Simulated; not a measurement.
FGeH₃N₂ (SMILES N/[NH+]=[Ge-]\[F])

```yaml
atoms:
  - { symbol: F, position_ang: [-0.3429, -0.0962, -1.5512] }
  - { symbol: Ge, position_ang: [-1.7791, -1.1047, -1.8788] }
  - { symbol: N, position_ang: [-1.8935, -0.0128, 0.8175] }
  - { symbol: N, position_ang: [-2.5005, -0.7208, -0.2428] }
  - { symbol: H, position_ang: [-2.3522, 0.9007, 0.9005] }
  - { symbol: H, position_ang: [-3.3484, -1.1929, 0.0727] }
  - { symbol: H, position_ang: [-0.9411, 0.1904, 0.5017] }
```

Geometry: r2SCAN-D4/def2-SVP.

All numbers below come from isolated molecule in a Gaussian basis; Kohn-Sham density functional theory, functional PBE0.

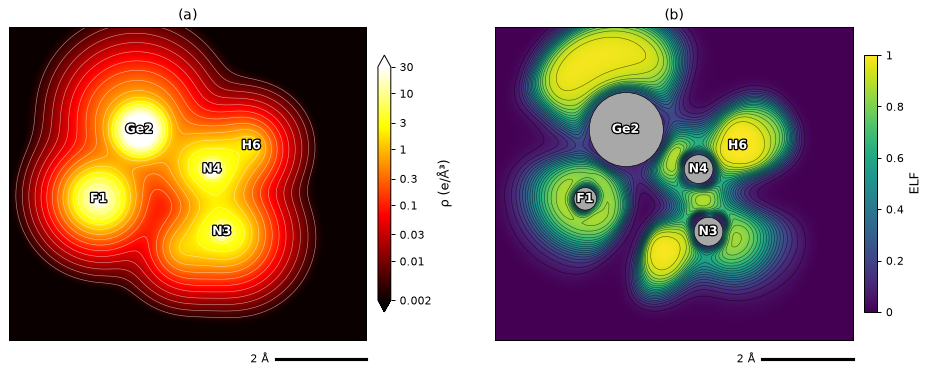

Figure 1. (a) total electron density; (b) electron localisation function on the plane of atoms F1, Ge2 and N4. Grey discs cover the atomic cores in the ELF map.

> What does the map show?

- Atoms in the plane: F, Ge, N and H.
- N–N (1.41 Å): ρ is about 2.1 e/Å³ halfway; the ELF peaks at about 0.90 between the atoms: a shared electron pair.
- Ge–F (1.79 Å): the density is about 0.86 e/Å³ at the midpoint; the ELF peaks at about 0.85 in the valence shell of F, 0.5 Å from its nucleus, and is about 0.25 at the midpoint.
- Ge–N (1.83 Å): the density is about 0.96 e/Å³ at the midpoint; the ELF peaks at about 0.90 in the valence shell of N, 0.6 Å from its nucleus, and is about 0.40 at the midpoint.
- N–H (1.02 Å): ρ at the midpoint is about 2.9 e/Å³; the ELF climbs to about 1 towards the hydrogen, as it does in any bond to H (an ordinary covalent bond to hydrogen).
- The ELF also peaks beside F1, away from the bonds: lone-pair regions.

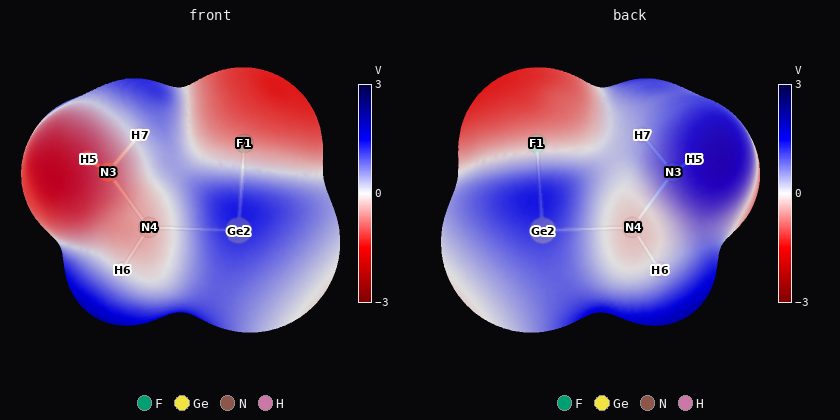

Figure 2. The electrostatic potential painted on the density surface at 0.002 e/bohr³, seen from the front and from behind; the colour scale runs from red (negative) to blue (positive).

> Describe the electrostatic potential map.

The most negative region (about −1.5 V, or −35 kcal/mol for a unit charge) lies over N3, the most positive (about +2.0 V, or +46 kcal/mol for a unit charge) over H6. N3 is a likely acceptor of a hydrogen bond.

> How polar is the molecule by this calculation?

Its dipole moment is 2.02 D.

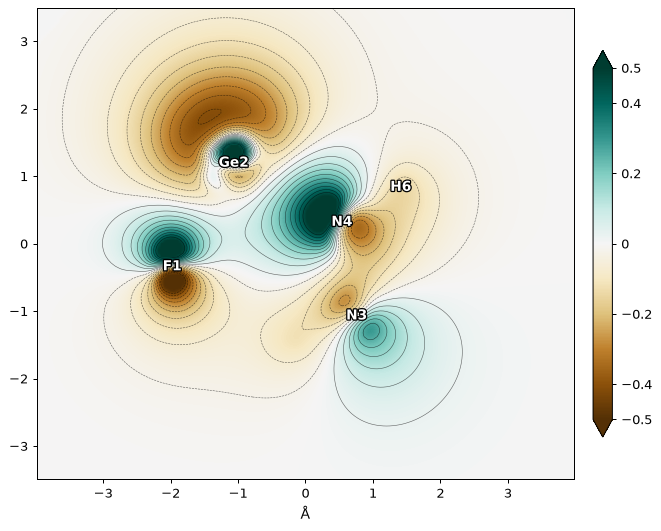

Figure 3. The HOMO−1 on the plane of atoms F1, Ge2 and N4 (values in Å⁻³ᐟ²; the overall sign is arbitrary).

> Describe this orbital and give its energy.

Its weight (Hirshfeld) is mainly on Ge2 (about 60 %), N4 (about 20 %) and F1 (about 10 %). Its energy is −7.93 eV.

Timing: the run behind this (7 atoms in its input) took 13 s of wall time on 2 threads of Intel Xeon at 2.5 GHz (Skylake/Cascade Lake). Launch command: `dft run input.yaml --threads 2 --pin off --max-ram 4350MiB --events-out events.jsonl --progress --plain --runs-dir runs`. The host was shared, and the program was a development build.
